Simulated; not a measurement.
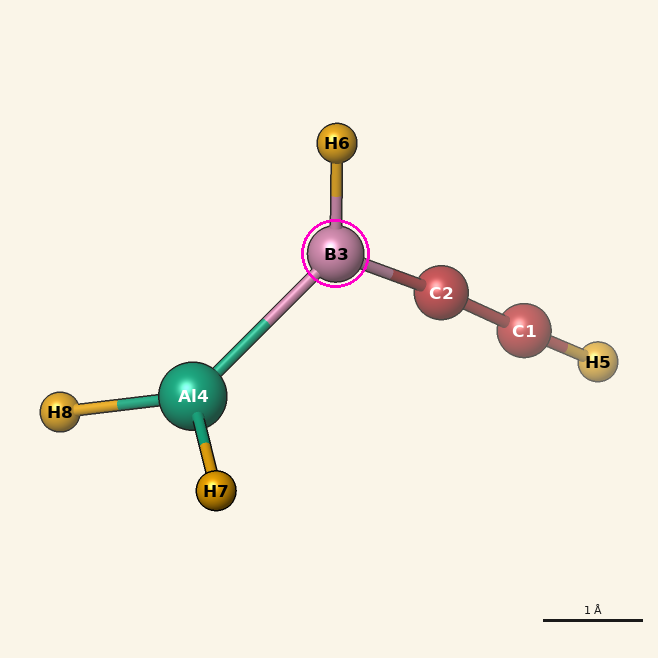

Orthographic view. Atoms fade into the background with distance from the viewer. The computed structure is the end point of a PBE0-D4/def2-TZVP optimisation. No frequency run is at hand to confirm it as a minimum.

> Name the neighbours of the circled atom.

The circled atom is B3; it is bonded to C2, Al4, H6.

> Of C2 and B3, which is nearer the viewer?

B3; the bond to C2 points away from the viewer, so it looks shorter than its 1.50 Å.

> What is the shortest path along bonds from the circled atom to H5?

B3–C2–C1–H5, 3 bonds; through space the two are 3.77 Å apart.

> Which atom is nearest the viewer?

H7, 2.1 Å in front of the mean position.

The PBE0-D4/def2-TZVP run behind this (8 atoms in its input) took 17 s of wall time on 2 threads of Arm Neoverse V2. The host was shared with other jobs. The program was a development build.
